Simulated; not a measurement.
## Run report: Si$_{3}$H$_{11}$ (charge +1), geometry relaxation

System: Si$_{3}$H$_{11}$, charge +1, SMILES [SiH3+].[SiH4].[SiH4].
Method: RKS PBE-D4/def2-SVP.

The geometry comes from this level: GFN2-xTB. Figures and captions count atoms from 1; the log counts them from 0 in places.

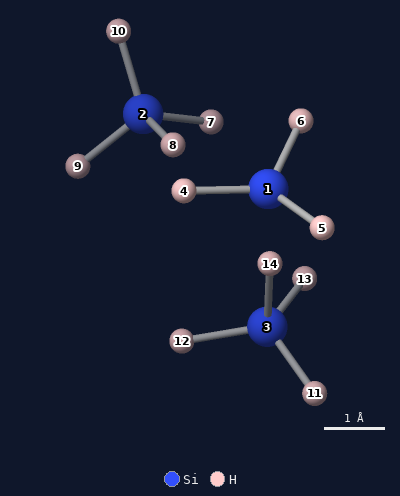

Fig. 1: The starting structure (ball-and-stick view, seen at an oblique angle; atoms are numbered from 1 in the order of the input). Bond lengths as drawn: H–Si 1.45 to 1.68 Å.

Results in brief:

```json
{"quantity": "outcome", "value": "converged"}
{"quantity": "total energy", "value": "−23782.2684 eV"}
{"quantity": "mean-field energy", "value": "−23782.0453 eV"}
{"quantity": "SCF solution under orbital rotations", "value": "stable"}
{"quantity": "largest force (length of the vector) at the end", "value": "0.017 eV/Å"}
{"quantity": "hardware", "value": "4 threads of Arm Neoverse N1, 98 GiB of memory available, shared host"}
{"quantity": "wall time", "value": "22 s (CPU time 82 s)"}
{"quantity": "peak memory", "value": "0.15 GiB"}
```

The input:
```yaml
crystal:
  periodic: [false, false, false]
  atoms:
    - { symbol: Si, position_ang: [1.82179, 1.13685, 0.3971] }
    - { symbol: Si, position_ang: [-1.04802, -1.78825, 1.4916] }
    - { symbol: Si, position_ang: [-0.75791, 0.67242, -1.90279] }
    - { symbol: H, position_ang: [2.49071, -0.14597, 0.26663] }
    - { symbol: H, position_ang: [2.52698, 2.27695, -0.18142] }
    - { symbol: H, position_ang: [1.01641, 1.42046, 1.57179] }
    - { symbol: H, position_ang: [-2.19941, -0.88886, 1.43995] }
    - { symbol: H, position_ang: [0.11228, -0.95962, 1.01614] }
    - { symbol: H, position_ang: [-1.2088, -2.88079, 0.54158] }
    - { symbol: H, position_ang: [-0.76691, -2.24224, 2.84244] }
    - { symbol: H, position_ang: [-0.47268, 1.63569, -2.95755] }
    - { symbol: H, position_ang: [-0.56135, -0.72712, -2.245] }
    - { symbol: H, position_ang: [-1.89953, 0.97996, -1.05628] }
    - { symbol: H, position_ang: [0.52024, 0.94583, -0.84569] }
total_charge: 1
basis:
  gaussian: { orbitals: def2-SVP }
hamiltonian:
  xc: pbe
  dispersion: d4
relax:
  f_tol: 0.03
  max_steps: 200
```

Run as:
```bash
dft run input.yaml --threads 4 --pin off --max-ram 10240MiB --backend cpu --events-out ev --progress --plain --runs-dir out
```

Output:
```
The last accepted step is kept in [file] (removed where the run ends without a failure and the disk answers)
Engine: dft, aarch64-unknown-linux-gnu
Functional definition: PBE
  parameter kappa = 0.804
  parameter beta = 0.06672455060314922
  exchange = pbe_x(kappa = kappa, mu = beta*pi^2/3)
  correlation = pbe_c(beta = beta)
1226 factors; their error is unknown
mean field evaluation 1: about -23779.9244 eV, gradient 2.0e1 eV
mean field evaluation 2: about -23781.3666 eV, gradient 1.1e1 eV
mean field evaluation 4: about -23781.8789 eV, gradient 5.1e-1 eV
mean field evaluation 8: about -23781.7814 eV, gradient 1.8e-2 eV
mean field -23781.78138543 eV, -873.9643460443 hartree, gradient 4.9e-5 eV, S^2 0.000000; 0 other end points of the search recorded, 0 dependent functions left out
the calculation of the forces begins
reference -23781.78142990 eV, -873.9643476784 hartree; 26, 26 occupied and 83, 83 virtual orbitals, 1226 factors
relax step   1: F+E_penalty+E_count = -23782.00334309 eV  Δ(F+E_penalty+E_count) = +0.000e0 eV  max|allowed force component| = 7.843e-1 eV/Å  Δτ_max = 0.0000 Å  (22 SCF iters, accepted)
these checks for a lower state are left out or cut short: starts, cluster_reference, orbital_swaps, neighbouring_geometries, increment
1226 factors; their error is unknown
mean field evaluation 16: about -23782.0100 eV, gradient 1.6e-1 eV
mean field -23782.01011841 eV, -873.9727518263 hartree, gradient 8.3e-6 eV, S^2 0.000000; 0 other end points of the search recorded, 0 dependent functions left out
[... from here on the field's lines of each further geometry are left out, up to the last ...]
relax step   2: F+E_penalty+E_count = -23782.23274330 eV  Δ(F+E_penalty+E_count) = -2.294e-1 eV  max|allowed force component| = 2.999e-1 eV/Å  Δτ_max = 0.1807 Å  (26 SCF iters, accepted)
relax step   3: F+E_penalty+E_count = -23782.25093601 eV  Δ(F+E_penalty+E_count) = -1.819e-2 eV  max|allowed force component| = 8.954e-2 eV/Å  Δτ_max = 0.0962 Å  (25 SCF iters, accepted)
relax step   4: F+E_penalty+E_count = -23782.25486224 eV  Δ(F+E_penalty+E_count) = -3.926e-3 eV  max|allowed force component| = 3.026e-2 eV/Å  Δτ_max = 0.0535 Å  (26 SCF iters, accepted)
relax step   5: F+E_penalty+E_count = -23782.26159649 eV  Δ(F+E_penalty+E_count) = -6.734e-3 eV  max|allowed force component| = 6.000e-2 eV/Å  Δτ_max = 0.1844 Å  (25 SCF iters, accepted)
relax step   6: F+E_penalty+E_count = -23782.26081747 eV  Δ(F+E_penalty+E_count) = +7.790e-4 eV  max|allowed force component| = 2.123e-1 eV/Å  Δτ_max = 0.1984 Å  (23 SCF iters, rejected (line search))
relax step   7: F+E_penalty+E_count = -23782.25203688 eV  Δ(F+E_penalty+E_count) = +9.560e-3 eV  max|allowed force component| = 2.285e-1 eV/Å  Δτ_max = 0.0919 Å  (25 SCF iters, rejected (line search))
relax step   8: F+E_penalty+E_count = -23782.26495180 eV  Δ(F+E_penalty+E_count) = -3.355e-3 eV  max|allowed force component| = 2.548e-2 eV/Å  Δτ_max = 0.0454 Å  (25 SCF iters, accepted)
relax step   9: F+E_penalty+E_count = -23782.26659670 eV  Δ(F+E_penalty+E_count) = -1.645e-3 eV  max|allowed force component| = 8.199e-2 eV/Å  Δτ_max = 0.0975 Å  (25 SCF iters, accepted)
relax step  10: F+E_penalty+E_count = -23782.26722751 eV  Δ(F+E_penalty+E_count) = -6.308e-4 eV  max|allowed force component| = 4.515e-2 eV/Å  Δτ_max = 0.0146 Å  (20 SCF iters, accepted)
relax step  11: F+E_penalty+E_count = -23782.26775630 eV  Δ(F+E_penalty+E_count) = -5.288e-4 eV  max|allowed force component| = 2.385e-3 eV/Å  Δτ_max = 0.0250 Å  (25 SCF iters, accepted)
relax step  12: F+E_penalty+E_count = -23782.26811833 eV  Δ(F+E_penalty+E_count) = -3.620e-4 eV  max|allowed force component| = 1.095e-2 eV/Å  Δτ_max = 0.0454 Å  (25 SCF iters, accepted)
the calculation of the forces begins
reference -23782.04531511 eV, -873.9740452811 hartree; 26, 26 occupied and 83, 83 virtual orbitals, 1226 factors
relax step  13: F+E_penalty+E_count = -23782.26833163 eV  Δ(F+E_penalty+E_count) = -2.133e-4 eV  max|allowed force component| = 1.529e-2 eV/Å  Δτ_max = 0.0535 Å  (25 SCF iters, accepted)
```

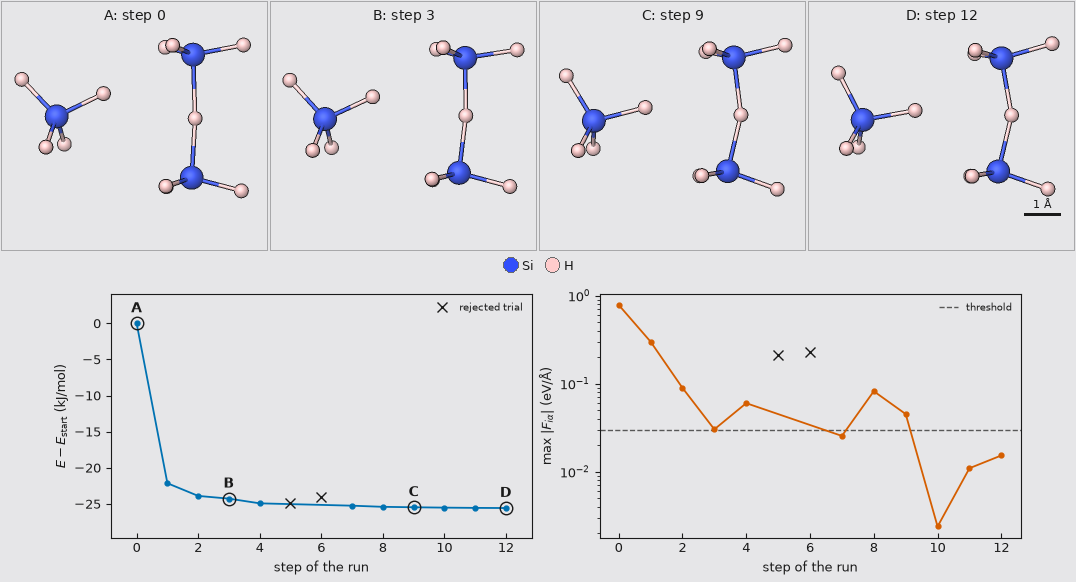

Fig. 2: Frames of the relaxation (ball-and-stick view, seen at an oblique angle) above the curves, on which the letters mark them (the first geometry is step 0 here and step 1 in the log).

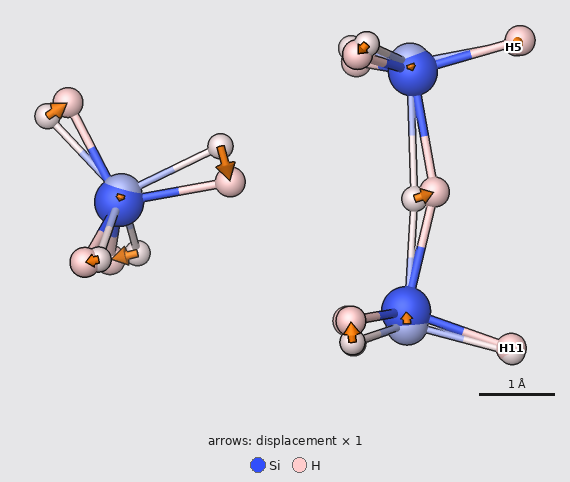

Fig. 3: Start (faint) and end (solid) with the displacements as orange arrows, at true length (ball-and-stick view, seen at an oblique angle). The two geometries are laid on each other by the best rigid fit. H8 moves most after the best rigid fit: 0.50 Å. Largest moves by element: H 0.50 Å, Si 0.18 Å. Among the contacts that change: Si1–H14 1.810 → 1.641 Å, Si2–H10 1.453 → 1.498 Å, Si3–H14 1.681 → 1.638 Å, Si2–H7 1.462 → 1.500 Å. Among the angles that change: Si1–H14–Si3 174.8° → 156.4°, H11–Si3–H14 101.5° → 96.1°, H5–Si1–H14 99.1° → 96.0°. After 12 geometry steps the energy has fallen by 25.6 kJ/mol. Largest force component: 0.78 eV/Å at the start, 0.015 eV/Å at the end. The line search rejected the trial steps at points 5, 6 (counted from 0) and went back. (Atoms are counted from 1 in the order of the input.)

```
1226 factors; their error is unknown
mean field -23782.04527105 eV, -873.9740436617 hartree, gradient 6.1e-6 eV, S^2 0.000000; 1 other end points of the search recorded, 0 dependent functions left out
the calculation of the forces begins
reference -23782.04531511 eV, -873.9740452811 hartree; 26, 26 occupied and 83, 83 virtual orbitals, 1226 factors
Total energy: -23782.26837569 eV, -873.9822426063 hartree
Atom 0 at     1.759414     1.154252     0.310810 Å, force     0.007405     0.005516    -0.002312 eV/Å
Atom 1 at    -1.141978    -1.812637     1.445762 Å, force    -0.000506     0.015293    -0.006050 eV/Å
Atom 2 at    -0.624047     0.676286    -1.784447 Å, force     0.004718     0.000207     0.000040 eV/Å
Atom 3 at     2.319040    -0.225628     0.265337 Å, force    -0.003338     0.006218    -0.002630 eV/Å
Atom 4 at     2.623272     2.249307    -0.224308 Å, force    -0.009417    -0.008234     0.002540 eV/Å
Atom 5 at     0.865545     1.504726     1.449874 Å, force     0.001628    -0.000596    -0.004876 eV/Å
Atom 6 at    -2.455097    -1.110137     1.628267 Å, force     0.012895    -0.010246     0.000956 eV/Å
Atom 7 at    -0.242655    -0.854586     0.673592 Å, force    -0.008996    -0.008788     0.007066 eV/Å
Atom 8 at    -1.289486    -3.042627     0.603162 Å, force    -0.000601     0.001182     0.003974 eV/Å
Atom 9 at    -0.471097    -2.094973     2.754473 Å, force    -0.003389     0.002149    -0.006402 eV/Å
Atom 10 at    -0.446515     1.644962    -2.906327 Å, force    -0.001127     0.000479    -0.003984 eV/Å
Atom 11 at    -0.321275    -0.753002    -2.074482 Å, force    -0.003532    -0.000826    -0.002459 eV/Å
Atom 12 at    -1.713030     0.970237    -0.811767 Å, force    -0.002908     0.001851    -0.001032 eV/Å
Atom 13 at     0.711706     1.129129    -0.951445 Å, force     0.007168    -0.004203     0.015168 eV/Å
Dipole moment:     0.403223     0.640369    -0.508721 e Å
```

Trajectory as extended XYZ (Å, eV, eV/Å), 8 of the 13 frames kept, from step=1 to step=13:
```
14
Properties=species:S:1:pos:R:3:forces:R:3 step=1 energy=-23782.00334
Si    1.8218    1.1368    0.3971   -0.7056  -0.0271  -0.7782
Si   -1.0480   -1.7882    1.4916    0.2925   0.3461  -0.2202
Si   -0.7579    0.6724   -1.9028    0.5632   0.1567   0.4521
H     2.4907   -0.1460    0.2666    0.2620  -0.6925  -0.0591
H     2.5270    2.2769   -0.1814    0.2334   0.5157  -0.3467
H     1.0164    1.4205    1.5718   -0.4494   0.0963   0.5821
H    -2.1994   -0.8889    1.4400   -0.6413   0.4286   0.0079
H     0.1123   -0.9596    1.0161    0.2502   0.1090  -0.0880
H    -1.2088   -2.8808    0.5416   -0.0892  -0.6297  -0.5095
H    -0.7669   -2.2422    2.8424    0.1645  -0.2690   0.7843
H    -0.4727    1.6357   -2.9575    0.2208   0.4830  -0.4572
H    -0.5614   -0.7271   -2.2450    0.1647  -0.7188  -0.1029
H    -1.8995    0.9800   -1.0563   -0.5281   0.1504   0.5015
H     0.5202    0.9458   -0.8457    0.2624   0.0513   0.2341
14
Properties=species:S:1:pos:R:3:forces:R:3 step=3 energy=-23782.25094
Si    1.7833    1.1953    0.2711    0.0895   0.0144   0.0805
Si   -1.1164   -1.8377    1.4838    0.0086   0.0110  -0.0082
Si   -0.6724    0.6782   -1.8053   -0.0759  -0.0320  -0.0459
H     2.4704   -0.1250    0.1744   -0.0351   0.0144  -0.0015
H     2.4877    2.3580   -0.3504   -0.0426  -0.0266  -0.0206
H     0.9875    1.4862    1.4981   -0.0046  -0.0181  -0.0301
H    -2.3132   -0.9294    1.4497   -0.0017  -0.0240   0.0009
H     0.0590   -1.0164    0.9830    0.0065   0.0228  -0.0234
H    -1.2875   -2.9800    0.5275   -0.0163   0.0034   0.0178
H    -0.8065   -2.2923    2.8764   -0.0082   0.0047  -0.0252
H    -0.3677    1.6642   -2.8835   -0.0160  -0.0148   0.0043
H    -0.4334   -0.7621   -2.1122    0.0218   0.0246   0.0190
H    -1.8125    0.9936   -0.8963    0.0359   0.0050   0.0076
H     0.5955    1.0029   -0.8377    0.0380   0.0150   0.0249
14
Properties=species:S:1:pos:R:3:forces:R:3 step=4 energy=-23782.25486
Si    1.7872    1.1893    0.2848    0.0291   0.0052   0.0268
Si   -1.1079   -1.8108    1.4511   -0.0219  -0.0172   0.0112
Si   -0.6795    0.6567   -1.7813   -0.0180  -0.0117  -0.0052
H     2.4690   -0.1330    0.1869   -0.0113   0.0171   0.0073
H     2.4781    2.3503   -0.3535   -0.0173  -0.0200   0.0017
H     0.9876    1.4798    1.5090    0.0131  -0.0052  -0.0147
H    -2.3118   -0.9114    1.4225    0.0107  -0.0144  -0.0015
H     0.0611   -0.9843    0.9402   -0.0166  -0.0050  -0.0090
H    -1.2858   -2.9598    0.5034    0.0019   0.0172   0.0102
H    -0.7928   -2.2629    2.8438    0.0056   0.0168  -0.0303
H    -0.3883    1.6381   -2.8677   -0.0175  -0.0171   0.0057
H    -0.4292   -0.7834   -2.0792    0.0064   0.0210   0.0111
H    -1.8098    0.9744   -0.8612    0.0250  -0.0023  -0.0040
H     0.5959    0.9922   -0.8202    0.0109   0.0156  -0.0094
14
Properties=species:S:1:pos:R:3:forces:R:3 step=6 energy=-23782.26082 accepted=F
Si    1.8083    1.1996    0.3065   -0.0414   0.0064  -0.0483
Si   -1.1666   -1.8098    1.4037    0.1376   0.1043   0.0852
Si   -0.6379    0.6340   -1.7367    0.0038   0.0388  -0.0268
H     2.4261   -0.1539    0.2445    0.0128  -0.0066  -0.0184
H     2.5815    2.3338   -0.2854   -0.0111  -0.0313   0.0255
H     0.9569    1.5043    1.4898   -0.0089   0.0197   0.0032
H    -2.4474   -1.0277    1.5296    0.0949  -0.0409   0.0018
H    -0.1745   -0.9067    0.6497   -0.1526  -0.1436   0.1455
H    -1.3681   -3.0346    0.5625    0.0201   0.0193   0.0130
H    -0.5630   -2.1264    2.7516   -0.0902   0.0565  -0.2123
H    -0.4713    1.5926   -2.8728    0.0000  -0.0281   0.0407
H    -0.3268   -0.7958   -2.0106    0.0039  -0.0084  -0.0221
H    -1.7277    0.9289   -0.7650   -0.0079   0.0054  -0.0066
H     0.6843    1.0971   -0.8890    0.0389   0.0084   0.0196
14
Properties=species:S:1:pos:R:3:forces:R:3 step=8 energy=-23782.26495
Si    1.7980    1.1931    0.2975   -0.0056   0.0099  -0.0136
Si   -1.1447   -1.8126    1.4272    0.0140   0.0108   0.0151
Si   -0.6528    0.6456   -1.7566    0.0007   0.0052  -0.0030
H     2.4386   -0.1495    0.2167   -0.0022   0.0002   0.0062
H     2.5465    2.3361   -0.3061   -0.0022  -0.0118   0.0100
H     0.9601    1.4975    1.4913    0.0042  -0.0046  -0.0020
H    -2.3969   -0.9872    1.4908    0.0013  -0.0091   0.0032
H    -0.0839   -0.9355    0.7755   -0.0166  -0.0062   0.0015
H    -1.3318   -3.0056    0.5400    0.0003   0.0009   0.0017
H    -0.6538   -2.1843    2.7927   -0.0063   0.0079  -0.0255
H    -0.4451    1.6125   -2.8750   -0.0046  -0.0063   0.0078
H    -0.3632   -0.7878   -2.0420    0.0027   0.0008   0.0034
H    -1.7552    0.9484   -0.8006    0.0057  -0.0059   0.0028
H     0.6579    1.0648   -0.8730    0.0087   0.0081  -0.0075
14
Properties=species:S:1:pos:R:3:forces:R:3 step=10 energy=-23782.26723
Si    1.7931    1.1847    0.3002   -0.0113   0.0033  -0.0139
Si   -1.1573   -1.8098    1.4268    0.0295   0.0255   0.0281
Si   -0.6362    0.6464   -1.7543    0.0028   0.0064  -0.0035
H     2.4025   -0.1727    0.2273   -0.0017   0.0013   0.0066
H     2.5883    2.3139   -0.2683   -0.0026  -0.0088   0.0062
H     0.9268    1.4984    1.4709    0.0054  -0.0026   0.0005
H    -2.4381   -1.0346    1.5429    0.0214  -0.0149   0.0027
H    -0.1622   -0.8967    0.7182   -0.0271  -0.0213   0.0131
H    -1.3332   -3.0197    0.5605    0.0033   0.0030   0.0044
H    -0.5805   -2.1435    2.7702   -0.0237   0.0086  -0.0451
H    -0.4744    1.6147   -2.8795    0.0031  -0.0038   0.0090
H    -0.3228   -0.7807   -2.0451    0.0011   0.0018   0.0007
H    -1.7256    0.9296   -0.7780    0.0048   0.0001  -0.0015
H     0.6933    1.1051   -0.9134   -0.0051   0.0015  -0.0073
14
Properties=species:S:1:pos:R:3:forces:R:3 step=11 energy=-23782.26776
Si    1.7841    1.1777    0.3018   -0.0022   0.0000  -0.0022
Si   -1.1516   -1.8095    1.4307    0.0001   0.0016  -0.0014
Si   -0.6347    0.6527   -1.7607    0.0024   0.0023  -0.0013
H     2.3830   -0.1845    0.2374   -0.0011  -0.0014   0.0010
H     2.5945    2.2986   -0.2605    0.0006  -0.0016   0.0006
H     0.9141    1.5005    1.4669   -0.0016  -0.0003   0.0007
H    -2.4381   -1.0488    1.5585   -0.0009  -0.0012   0.0023
H    -0.1754   -0.8891    0.7105   -0.0009   0.0014  -0.0001
H    -1.3219   -3.0231    0.5689    0.0013  -0.0011   0.0009
H    -0.5607   -2.1348    2.7668    0.0019   0.0000   0.0003
H    -0.4671    1.6213   -2.8842    0.0003  -0.0001  -0.0007
H    -0.3239   -0.7751   -2.0505   -0.0011   0.0006  -0.0006
H    -1.7236    0.9396   -0.7854    0.0000  -0.0008   0.0001
H     0.6953    1.1099   -0.9217    0.0012   0.0006   0.0004
14
Properties=species:S:1:pos:R:3:forces:R:3 step=13 energy=-23782.26833
Si    1.7594    1.1543    0.3108    0.0074   0.0055  -0.0023
Si   -1.1420   -1.8126    1.4458   -0.0005   0.0153  -0.0060
Si   -0.6240    0.6763   -1.7844    0.0047   0.0002   0.0000
H     2.3190   -0.2256    0.2653   -0.0033   0.0062  -0.0026
H     2.6233    2.2493   -0.2243   -0.0094  -0.0082   0.0025
H     0.8655    1.5047    1.4499    0.0016  -0.0006  -0.0049
H    -2.4551   -1.1101    1.6283    0.0129  -0.0102   0.0010
H    -0.2427   -0.8546    0.6736   -0.0090  -0.0088   0.0071
H    -1.2895   -3.0426    0.6032   -0.0006   0.0012   0.0040
H    -0.4711   -2.0950    2.7545   -0.0034   0.0021  -0.0064
H    -0.4465    1.6450   -2.9063   -0.0011   0.0005  -0.0040
H    -0.3213   -0.7530   -2.0745   -0.0035  -0.0008  -0.0025
H    -1.7130    0.9702   -0.8118   -0.0029   0.0019  -0.0010
H     0.7117    1.1291   -0.9514    0.0072  -0.0042   0.0152
```
